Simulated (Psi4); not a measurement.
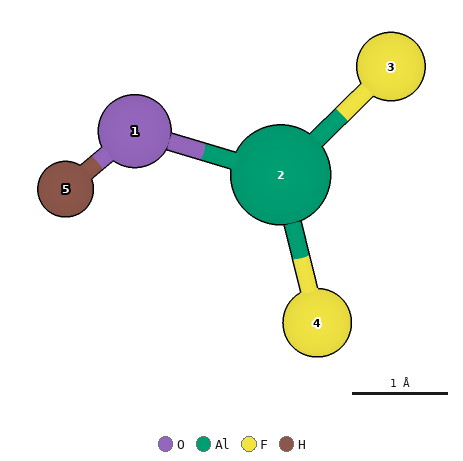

Fig. 1: The input geometry (ball-and-stick view, seen at a tilt; atoms are numbered from 1 in the order of the input). Sticks mark near contacts. Bond lengths as drawn: Al–F 1.63 to 1.64 Å, Al–O 1.67 Å and H–O 0.96 Å.

# Single-point calculation, with input and output: AlHOF2

AlHOF2, computed with r2SCAN/6-311+G**, RKS (Psi4 1.11).

The run did not end well. The geometry comes from this level: PBE0-D4/def2-TZVP.

### Input file (calc.inp)
```
memory 1600 MB

molecule geom {
  0 1
  O      0.004500     1.227000     0.002400
  Al     0.185700    -0.435200     0.092100
  F      1.487400    -1.050600     0.862600
  F     -0.897900    -1.471800    -0.566700
  H     -0.729900     1.657100    -0.431800
  units angstrom
  symmetry c1
}

set basis 6-311+G**
set reference rks
set scf_type df
set diis false
set scf_initial_accelerator none
set maxiter 80

E, wfn = energy("r2scan", return_wfn=True)
```

Run on 1 thread of Intel Xeon (Sapphire Rapids), 16 GiB of memory available, shared host.

Launch command:
```bash
psi4 -i calc.inp -o calc.out -n 1
```

### The program's output
```
Psi4 1.11 release

   => Loading Basis Set <=

    Name: 6-311+G**
    Role: ORBITAL
    Keyword: BASIS

         ---------------------------------------------------------
                                   SCF
                              RKS Reference
                        1 Threads,   1525 MiB Core
         ---------------------------------------------------------

  ==> Geometry <==

    Molecular point group: c1
    Full point group: C1

    Geometry (in Angstrom), charge = 0, multiplicity = 1:

       Center              X                  Y                   Z               Mass
    ------------   -----------------  -----------------  -----------------  -----------------
         O           -0.185133939190     1.695011747312    -0.091644085742    15.994914619570
         AL          -0.003933939190     0.032811747312    -0.001944085742    26.981538530000
         F            1.297766060810    -0.582588252688     0.768555914258    18.998403162730
         F           -1.087533939190    -1.003788252688    -0.660744085742    18.998403162730
         H           -0.919533939190     2.125111747312    -0.525844085742     1.007825032230

  Running in c1 symmetry.

  Rotational constants: A =      0.22289  B =      0.22096  C =      0.11096 [cm^-1]
  Rotational constants: A =   6682.14406  B =   6624.29399  C =   3326.54664 [MHz]
  Nuclear repulsion =  160.477498767309982

  Charge       = 0
  Multiplicity = 1
  Electrons    = 40
  Nalpha       = 20
  Nbeta        = 20

  ==> Algorithm <==

  SCF Algorithm Type is DF.
  DIIS disabled.
  MOM disabled.
  Fractional occupation disabled.
  Guess Type is SAD.
  Energy threshold   = 1.00e-06
  Density threshold  = 1.00e-06
  Integral threshold = 1.00e-12

  ==> Primary Basis <==

  Basis Set: 6-311+G**
    Blend: 6-311+G**
    Number of shells: 48
    Number of basis functions: 102
    Number of Cartesian functions: 106
    Spherical Harmonics?: true
    Max angular momentum: 2

  ==> DFT Potential <==

   => LibXC <=

    Version 7.1.2

   => Composite Functional: R2SCAN <=

    r2SCAN Meta-GGA XC Functional  (0.1021/acs.jpclett.0c02405)

    Deriv               =              1
    GGA                 =           TRUE
    Meta                =           TRUE

    Exchange Hybrid     =          FALSE
    MP2 Hybrid          =          FALSE

   => Exchange Functionals <=

    1.0000   XC_MGGA_X_R2SCAN

   => Correlation Functionals <=

    1.0000   XC_MGGA_C_R2SCAN

   => LibXC Density Thresholds  <==

    XC_MGGA_C_R2SCAN:  1.00E-15
    XC_MGGA_X_R2SCAN:  1.00E-11

   => Molecular Quadrature <=

    Radial Scheme          =       TREUTLER
    Pruning Scheme         =           NONE
    Nuclear Scheme         =       TREUTLER

    Blocking Scheme        =         OCTREE
    BS radius alpha        =              1
    Pruning alpha          =              1
    Radial Points          =             75
    Spherical Points       =            302
    Total Points           =         110106
    Total Blocks           =            873
    Max Points             =            256
    Max Functions          =             97
    Weights Tolerance      =       1.00E-15

   => Loading Basis Set <=

    Name: (6-311+G** AUX)
    Role: JKFIT
    Keyword: DF_BASIS_SCF

  ==> Integral Setup <==

  DFHelper Memory: AOs need 0.040 GiB; user supplied 0.542 GiB.
  SCF_SUBTYPE=INCORE selected. In-core MEM_DF algorithm will be used.
  Using in-core AOs.

  ==> MemDFJK: Density-Fitted J/K Matrices <==

    J tasked:                   Yes
    K tasked:                    No
    wK tasked:                   No
    Memory [MiB]:               554
    Algorithm:                 Core
    Schwarz Cutoff:           1E-12
    Mask sparsity (%):       4.0946
    Fitting Condition:        1E-10

   => Auxiliary Basis Set <=

  Basis Set: (6-311+G** AUX)
    Blend: HEAVY-AUG-CC-PVTZ-JKFIT
    Number of shells: 142
    Number of basis functions: 488
    Number of Cartesian functions: 608
    Spherical Harmonics?: true
    Max angular momentum: 4

  Cached 100.0% of DFT collocation blocks in 0.576 [GiB].

  Minimum eigenvalue in the overlap matrix is 1.2811629976E-03.
  Reciprocal condition number of the overlap matrix is 1.9677880314E-04.
    Using symmetric orthogonalization.

  ==> Pre-Iterations <==

  SCF Guess: Superposition of Atomic Densities via on-the-fly atomic UHF (no occupation information).

   -------------------------
    Irrep   Nso     Nmo
   -------------------------
     A        102     102
   -------------------------
    Total     102     102
   -------------------------

  ==> Iterations <==

                           Total Energy        Delta E     RMS |[F,P]|

   @DF-RKS iter SAD:  -517.25454753853307   -5.17255e+02   0.00000e+00
   @DF-RKS iter   1:  -517.69915182176010   -4.44604e-01   1.08718e-02
   @DF-RKS iter   2:  -516.34444919242719    1.35470e+00   2.05202e-02
   @DF-RKS iter   3:  -515.12534098324068    1.21911e+00   3.14472e-02
   @DF-RKS iter   4:  -505.54303662123800    9.58230e+00   4.19381e-02
   @DF-RKS iter   5:  -508.45388491987399   -2.91085e+00   6.00686e-02
   @DF-RKS iter   6:  -489.05285829255604    1.94010e+01   5.12936e-02
   @DF-RKS iter   7:  -503.24022500779478   -1.41874e+01   7.81736e-02
   @DF-RKS iter   8:  -482.89204438550757    2.03482e+01   5.32965e-02
   @DF-RKS iter   9:  -502.15018504823956   -1.92581e+01   8.21313e-02
[... 61 lines of further cycles ...]
   @DF-RKS iter  71:  -501.96647909887730   -2.02074e+01   8.28656e-02
   @DF-RKS iter  72:  -481.75906396219091    2.02074e+01   5.38482e-02
   @DF-RKS iter  73:  -501.96647909887679   -2.02074e+01   8.28656e-02
   @DF-RKS iter  74:  -481.75906396218733    2.02074e+01   5.38482e-02
   @DF-RKS iter  75:  -501.96647909887662   -2.02074e+01   8.28656e-02
   @DF-RKS iter  76:  -481.75906396218733    2.02074e+01   5.38482e-02
   @DF-RKS iter  77:  -501.96647909887679   -2.02074e+01   8.28656e-02
   @DF-RKS iter  78:  -481.75906396218380    2.02074e+01   5.38482e-02
   @DF-RKS iter  79:  -501.96647909887633   -2.02074e+01   8.28656e-02
   @DF-RKS iter  80:  -481.75906396218807    2.02074e+01   5.38482e-02

PsiException: Could not converge SCF iterations in 80 iterations.

  Failed to converge.

psi4.driver.p4util.exceptions.SCFConvergenceError: Could not converge SCF iterations in 80 iterations.

Printing out the relevant lines from the Psithon --> Python processed input file:
    core.set_global_option("REFERENCE", "rks")
    core.set_global_option("SCF_TYPE", "df")
    core.set_global_option("DIIS", "false")
    core.set_global_option("SCF_INITIAL_ACCELERATOR", "none")
    core.set_global_option("MAXITER", 80)
--> E, wfn = energy("r2scan", return_wfn=True)

!------------------------------------------------------!
!                                                      !
!  Could not converge SCF iterations in 80 iterations. !
!                                                      !
!------------------------------------------------------!

    Psi4 run time: 0:00:36.46
```

### What the run reported

```csv
quantity,value
outcome,not converged
wall time,38 s
peak memory,0.81 GiB
```

### What went wrong

The run did not converge: “Could not converge SCF iterations in 80 iterations.” Its last values are not results.
